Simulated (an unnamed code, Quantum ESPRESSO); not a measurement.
# Mo(110), 5 layers against a metal electrode: the electrode's level over the Fermi level at a withheld member of a series

Method. Quantum ESPRESSO 7.5, PBE, GBRV ultrasoft. The slab is relaxed neutral, then held. ESM with bc3: vacuum below and a metal electrode about 6 Å above the top atoms. Cold smearing of 0.02 Ry. Charges are set per cell from the starting area. The slabs take the lattice constants of the bulk relaxed by the same program. The series steps the charge of the slab (positive: electrons removed).

```tsv
charge of the slab	electrode's level over the Fermi level (eV)
1 ×10¹³ e/cm²	5.273
2 ×10¹³ e/cm²	6.020
3 ×10¹³ e/cm²	6.774
4.5 ×10¹³ e/cm²	7.917
6 ×10¹³ e/cm²	9.076
7 ×10¹³ e/cm²	9.854
```

**Question.** What is the electrode's level over the Fermi level at 8 ×10¹³ e/cm²?

By hand: The rows at 6 ×10¹³ e/cm² and 7 ×10¹³ e/cm² give a slope of (9.854 − (9.076))/(7 − (6)) = 0.778, so a straight line gives 10.632 eV. A parabola through these and the row at 4.5 ×10¹³ e/cm² gives 10.636 eV.

What the calculation gave: 10.640 eV. The line misses by −0.008 and the parabola by −0.004 eV. Both misses are under 5 % of the step from the nearer row.

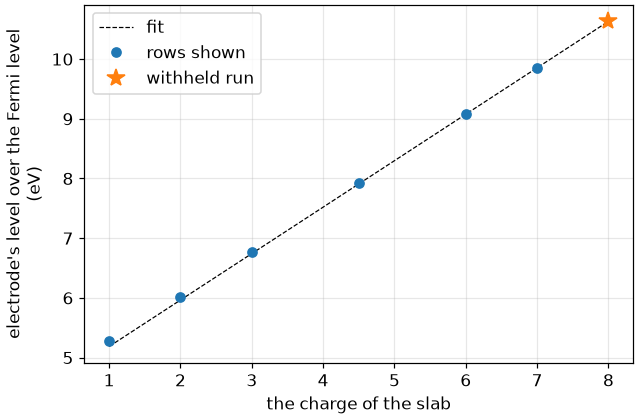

The rows shown, the fit and the withheld run.

**Limits.** Vacuum fills the gap; ions don't answer the charge; added electrons can spill towards the electrode at the most negative charges. Members without a usable value, or on the other side of zero field or charge, are not listed.

Wall times in the study that this comes from, which may hold more runs than are used here (Quantum ESPRESSO's pw.x, SCF, PBE, Mo, 5 atoms, k-mesh 12×12×1, cutoff 40 Ry): 10 runs, 4.8 to 10 min each, on 4 MPI ranks of Intel Xeon at 2.50GHz (Skylake/Cascade Lake), shared host.

[Logs are printed without paths, hosts, clocks, repeated set-up lines and the standing remarks that a program may print on its own settings, such as how far it seeks lower states.]
